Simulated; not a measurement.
System: C3H7Zn (charge +1).

Input file:

```
crystal:
  periodic: [false, false, false]
  atoms:
    - {symbol: C, position_ang: [0.950205, 1.445562, 2.301044]}
    - {symbol: C, position_ang: [0.871255, 0.871043, 1.064298]}
    - {symbol: C, position_ang: [-0.047155, -2.494877, 3.437067]}
    - {symbol: Zn, position_ang: [0.396624, -0.805424, 2.623540]}
    - {symbol: H, position_ang: [0.079081, 1.951666, 2.758029]}
    - {symbol: H, position_ang: [1.911392, 1.513842, 2.844444]}
    - {symbol: H, position_ang: [1.766072, 0.455372, 0.563899]}
    - {symbol: H, position_ang: [-0.066314, 0.893213, 0.477476]}
    - {symbol: H, position_ang: [0.764604, -2.780554, 4.133933]}
    - {symbol: H, position_ang: [-0.147478, -3.255014, 2.637630]}
    - {symbol: H, position_ang: [-1.004186, -2.388655, 3.983811]}
basis:
  gaussian: {orbitals: def2-TZVPD}
total_charge: 1
hamiltonian: {xc: {name: PBE0}}
output: {forces: true, orbitals: {seedname: orbitals}}
```

Command:

```sh
dft run input.yaml --threads 2 --pin off --max-ram 4350MiB --events-out events.jsonl --progress --plain --runs-dir runs
```

Geometry: PBE-D3(BJ)/def2-SVP.

These are results of an electronic-structure code, isolated molecule in a Gaussian basis; Kohn-Sham density functional theory, functional PBE0, not measurements.

**What will maps of the electron density and electron localisation function show?**

C–C (1.37 Å): ρ is about 2.2 e/Å³ halfway; the ELF peaks at about 0.95 between the atoms; a covalent bond.
C–Zn (1.93 Å): the density is about 0.79 e/Å³ at the midpoint; the ELF peaks at about 0.85 in the valence shell of C, 0.7 Å from its nucleus, and is about 0.40 at the midpoint.
C–H (1.11 Å): ρ is about 1.9 e/Å³ halfway; the ELF climbs to about 1 towards the hydrogen, as it does in any bond to H: an ordinary covalent bond to hydrogen.

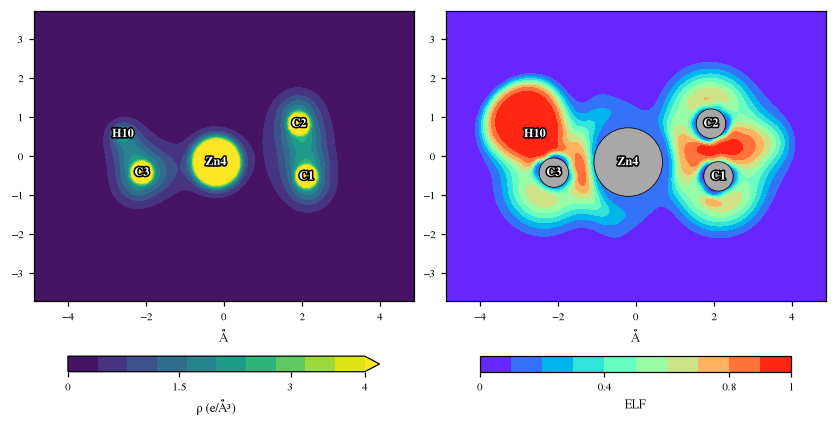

Computed electron density and electron localisation function on the plane of atoms Zn4, C3 and H10, in this order. Grey discs cover the atomic cores in the ELF map. 

The run behind this (11 atoms in its input) took 7.5 s on 2 threads of Intel Xeon at 2.7 GHz. The host was shared, so the time is rough. The program was a development build.
